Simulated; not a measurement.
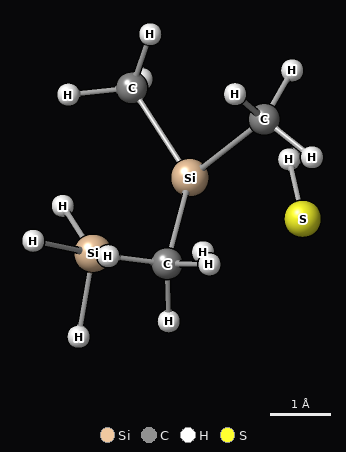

Starting structure of C$_{3}$H$_{14}$SSi$_{2}$. Style: ball-and-stick. Shown from a free direction.

The reaction that was planned forms Si1–S7, Si2–H6 and breaks Si1–Si2, H6–S7 (atoms numbered from 1 in input order).

Computed with RKS PBE0-D4/def2-SVP.

Input file:
```yaml
crystal:
  periodic: [false, false, false]
  atoms:
    - {symbol: Si, position_ang: [-0.243500, -0.238600, -0.134700]}
    - {symbol: Si, position_ang: [1.696700, 1.046800, 1.035500]}
    - {symbol: C, position_ang: [1.079400, -1.609900, -0.324800]}
    - {symbol: C, position_ang: [-0.539100, 1.494100, -0.910800]}
    - {symbol: C, position_ang: [-1.743200, -1.156700, -0.963200]}
    - {symbol: H, position_ang: [0.267900, 0.299400, 1.980200]}
    - {symbol: S, position_ang: [-1.339200, -0.495800, 2.123900]}
    - {symbol: H, position_ang: [1.476900, 2.493900, 1.172000]}
    - {symbol: H, position_ang: [2.399400, 0.925900, -0.255700]}
    - {symbol: H, position_ang: [2.767600, 0.712500, 1.986300]}
    - {symbol: H, position_ang: [1.653200, -1.777000, 0.579500]}
    - {symbol: H, position_ang: [0.609600, -2.547400, -0.601800]}
    - {symbol: H, position_ang: [1.775200, -1.345700, -1.113500]}
    - {symbol: H, position_ang: [-1.324500, 1.434800, -1.657500]}
    - {symbol: H, position_ang: [0.351000, 1.872600, -1.398800]}
    - {symbol: H, position_ang: [-0.840800, 2.227800, -0.170600]}
    - {symbol: H, position_ang: [-2.674700, -0.605200, -0.853700]}
    - {symbol: H, position_ang: [-1.907100, -2.137900, -0.524000]}
    - {symbol: H, position_ang: [-1.583000, -1.304900, -2.030400]}
    - {symbol: H, position_ang: [-1.881600, 0.711200, 2.061800]}
basis:
  gaussian: {orbitals: def2-SVP}
hamiltonian: {xc: pbe0, dispersion: d4}
relax: {f_tol: 0.04, max_steps: 150, escape_saddle: false, constraints: [{distance: [0, 6]}, {distance: [1, 5]}, {distance: [0, 1]}, {distance: [5, 6]}]}
```

Command:
```bash
dft run in.yaml --threads 2 --pin off --events-out ev --progress --plain --max-ram 20480MiB --backend cpu
```

> Where does the constrained relaxation end?

After 14 accepted moves (17 points after the start) the energy has fallen by 8.45 kcal/mol. Largest force component left free by the constraints: 0.83 eV/Å at the start, 0.033 eV/Å at the end. The line search rejected the trial steps at points 4, 7, 13 of the run, counted from 0. The forces were under the threshold at step 6 (counted from 0), but the run went on from there. The largest moves after the best rigid fit, 0.95 Å, are those of H14 and H16. By element the largest moves are H 0.95 Å, S 0.11 Å, Si 0.10 Å, C 0.08 Å. Near-neighbour distances that change, for instance: Si1–H6 2.241 → 1.901 Å, Si1–C5 1.944 → 1.910 Å, Si2–H10 1.471 → 1.502 Å, S7–H20 1.325 → 1.352 Å. Among the angles between lasting bonds that change: Si1–C4–H15 111.8° → 120.8°, Si1–C4–H16 112.1° → 106.1°, C3–Si1–C4 135.4° → 130.2°. Among other motions, groups turn about Si1–C4 by about 55°, Si1–C3 by about 25°. The run took of the order of 4 core-minutes on a shared host.

Final geometry:

```xyz
20

Si   -0.2829   -0.2322   -0.0459
Si    1.7490    1.0390    0.9747
C     1.0630   -1.5425   -0.2823
C    -0.4928    1.4691   -0.8597
C    -1.7368   -1.1138   -0.9161
H     0.1902    0.3178    1.7114
S    -1.3294   -0.4892    2.2359
H     1.6737    2.5014    1.3038
H     2.2474    0.9339   -0.4307
H     2.8001    0.4204    1.8506
H     1.9428   -1.5027    0.3754
H     0.5792   -2.5237   -0.1604
H     1.4131   -1.4697   -1.3256
H    -0.4281    1.2947   -1.9468
H     0.1752    2.3020   -0.6033
H    -1.5278    1.7828   -0.6478
H    -2.6753   -0.5418   -0.8518
H    -1.9230   -2.1097   -0.4870
H    -1.4990   -1.2453   -1.9878
H    -1.9383    0.7094    2.0931
```

After the run, drawn alike:

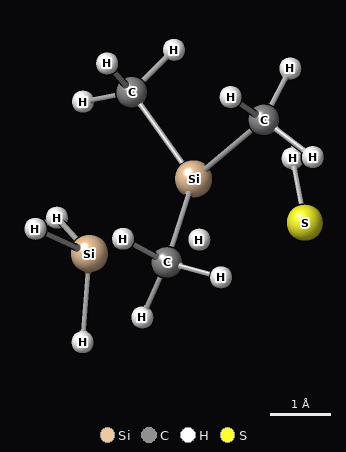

Hardware: 2 threads of AMD EPYC 7R13. The machine was shared, and the program was a development build.
